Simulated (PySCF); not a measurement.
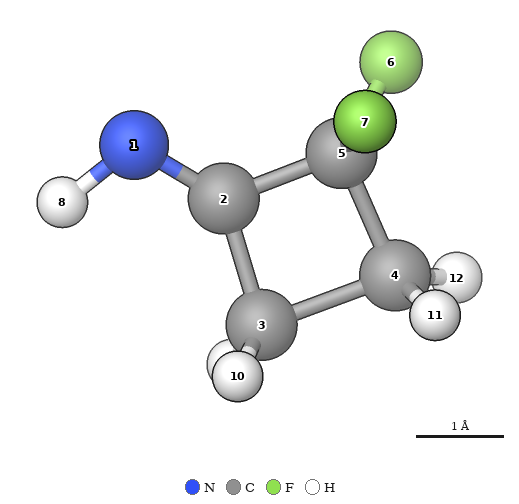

Figure 1. The structure (ball-and-stick view, seen at a tilt; atoms are numbered from 1 in the order of the input). Bond lengths as drawn: C–C 1.46 to 1.65 Å, C–F 1.36 to 1.39 Å, C–H 1.08 to 1.13 Å, C–N 1.23 Å and H–N 1.08 Å.

**C$_{4}$H$_{5}$F$_{2}$N: NMR shielding calculation**

- system: C$_{4}$H$_{5}$F$_{2}$N
- method: GIAO PBE0/pcSseg-1 NMR shielding, non-relativistic, gas phase (PySCF 2.14.0)

The geometry comes from this level: GFN2-xTB, MD frame at 625 fs, 600 K. It belongs to a series of runs on one base structure; here: MD frame at 625 fs, 600 K. Figures and captions count atoms from 1; the log counts them from 0 in places.

The input:
```
{"job": {"kind": "nmr", "xc": "PBE0", "basis": "pcSseg-1", "pop": false}, "charge": 0, "multiplicity": 1}
N      0.702700     1.064500    -0.079800
C     -0.071600     0.283000     0.462700
C     -0.069100    -1.182700     0.886400
C     -1.670500    -0.986000     1.223900
C     -1.524200     0.428100     0.547000
F     -2.247700     1.438400     1.171400
F     -2.078200     0.425700    -0.691500
H      1.702200     0.683300     0.055300
H      0.522100    -1.328700     1.795300
H      0.226700    -1.866100     0.106700
H     -2.122900    -1.734900     0.507600
H     -2.209300    -0.999200     2.171300
```

The first line tells a small driver script what to run in PySCF; the rest is the geometry in Å.

Hardware: 1 CPU thread, shared host.

Launch command:
```bash
OMP_NUM_THREADS=1 python <driver script> task.json out
```

The program's output:
```
coarse grid: 10680 points
cycle   1  E = -409.1628576927  dE =  1.026e+00  |g| = 7.487e-01  |ddm| = 3.184e+00
cycle   2  E = -409.0208472196  dE =  1.420e-01  |g| = 1.204e+00  |ddm| = 1.319e+00
cycle   3  E = -409.2609067269  dE = -2.401e-01  |g| = 1.320e-01  |ddm| = 8.210e-01
cycle   4  E = -409.2641435138  dE = -3.237e-03  |g| = 6.342e-02  |ddm| = 1.357e-01
cycle   5  E = -409.2649538257  dE = -8.103e-04  |g| = 1.624e-02  |ddm| = 6.025e-02
cycle   6  E = -409.2650064190  dE = -5.259e-05  |g| = 3.546e-03  |ddm| = 1.697e-02
cycle   7  E = -409.2650090171  dE = -2.598e-06  |g| = 7.401e-04  |ddm| = 3.130e-03
final grid: 105896 points
cycle   8  E = -409.3183231575  dE = -3.421e-05  |g| = 8.062e-03  |ddm| = 2.615e-02
cycle   9  E = -409.3183130698  dE =  1.009e-05  |g| = 1.132e-02  |ddm| = 1.488e-02
cycle  10  E = -409.3183372041  dE = -2.413e-05  |g| = 1.034e-03  |ddm| = 8.027e-03
cycle  11  E = -409.3183373800  dE = -1.759e-07  |g| = 2.754e-04  |ddm| = 8.756e-04
cycle  12  E = -409.3183373899  dE = -9.932e-09  |g| = 1.428e-04  |ddm| = 2.667e-04
cycle  13  E = -409.3183373940  dE = -4.136e-09  |g| = 2.882e-05  |ddm| = 1.242e-04
cycle  14  E = -409.3183373942  dE = -1.727e-10  |g| = 9.415e-06  |ddm| = 2.732e-05
```

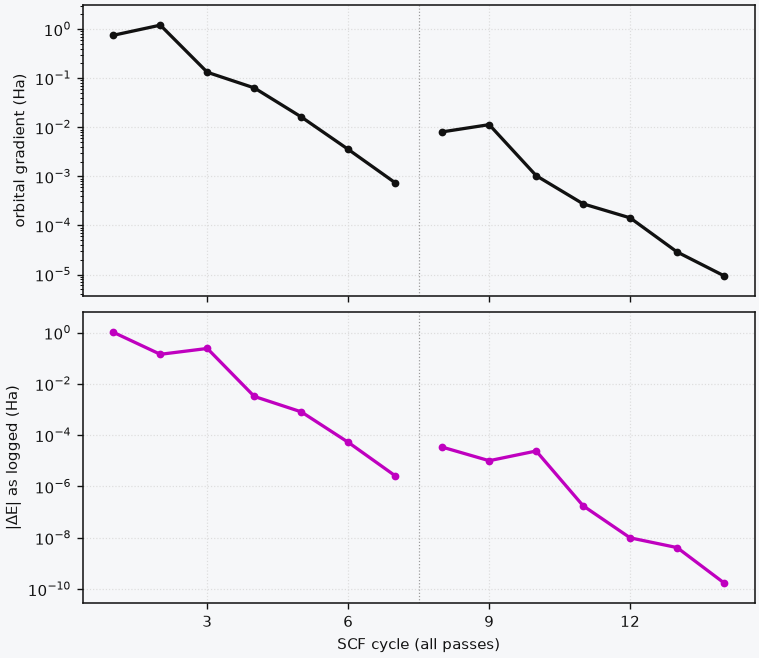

Figure 2. Convergence of the self-consistent field: orbital gradient and size of the energy change against the SCF cycle. The dotted line marks the change from a coarse to the final integration grid. The first 7 cycles use a coarse grid, the final grid takes over at cycle 8, and the field converges after 14 cycles in all.

```
converged SCF energy = -409.3183373942

GIAO shielding tensors (ppm)
atom      isotropic    diamagn.    paramagn.     s11        s22        s33       span
  0 N     -110.709     323.920    -434.629   -446.608    -90.318    204.800    651.409
  1 C        7.135     252.552    -245.417   -100.548     27.811     94.143    194.691
  2 C      150.064     252.625    -102.561    136.610    144.906    168.676     32.066
  3 C      146.069     256.820    -110.751    120.104    138.486    179.616     59.513
  4 C       58.427     239.831    -181.404     30.640     65.947     78.695     48.055
  5 F      265.294     471.230    -205.937    175.789    276.968    343.124    167.335
  6 F      270.655     473.974    -203.319    186.410    299.706    325.849    139.439
  7 H       20.957      30.475      -9.518     13.859     23.516     25.495     11.636
  8 H       28.709      29.103      -0.393     25.550     27.232     33.346      7.797
  9 H       29.223      30.700      -1.477     26.276     27.207     34.185      7.909
 10 H       27.851      28.466      -0.614     25.012     26.493     32.050      7.038
 11 H       28.437      28.797      -0.360     25.500     26.674     33.138      7.638
```

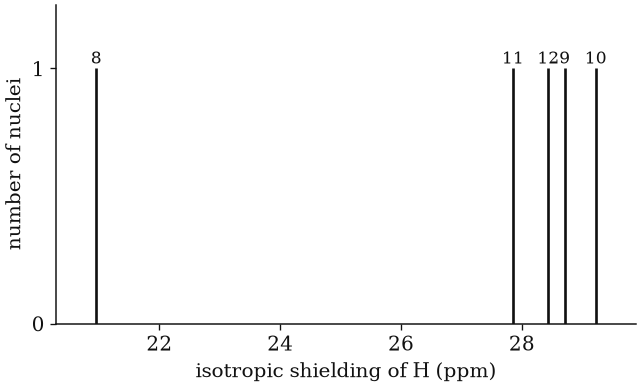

Figure 3. Isotropic shieldings of the hydrogen nuclei in this fixed geometry, labelled by atom number; shielding grows to the right, so chemical shift grows to the left. The least shielded is H8 (21.0 ppm), the most shielded H10 (29.2 ppm).

Summary:

```json
{"quantity": "outcome", "value": "converged"}
{"quantity": "total energy", "value": "−409.318337 hartree"}
{"quantity": "HOMO", "value": "−8.09 eV"}
{"quantity": "LUMO", "value": "−1.36 eV"}
{"quantity": "dipole moment", "value": "4.28 D"}
{"quantity": "isotropic shielding, N", "value": "−110.7 ppm"}
{"quantity": "isotropic shielding, C", "value": "7.1 to 150.1 ppm"}
{"quantity": "isotropic shielding, F", "value": "265.3 to 270.7 ppm"}
{"quantity": "isotropic shielding, H", "value": "21.0 to 29.2 ppm"}
{"quantity": "wall time", "value": "11 s"}
{"quantity": "peak memory", "value": "0.77 GiB"}
```

Hardware used: one thread of Intel Xeon Platinum 8581C. The machine was shared with other jobs.
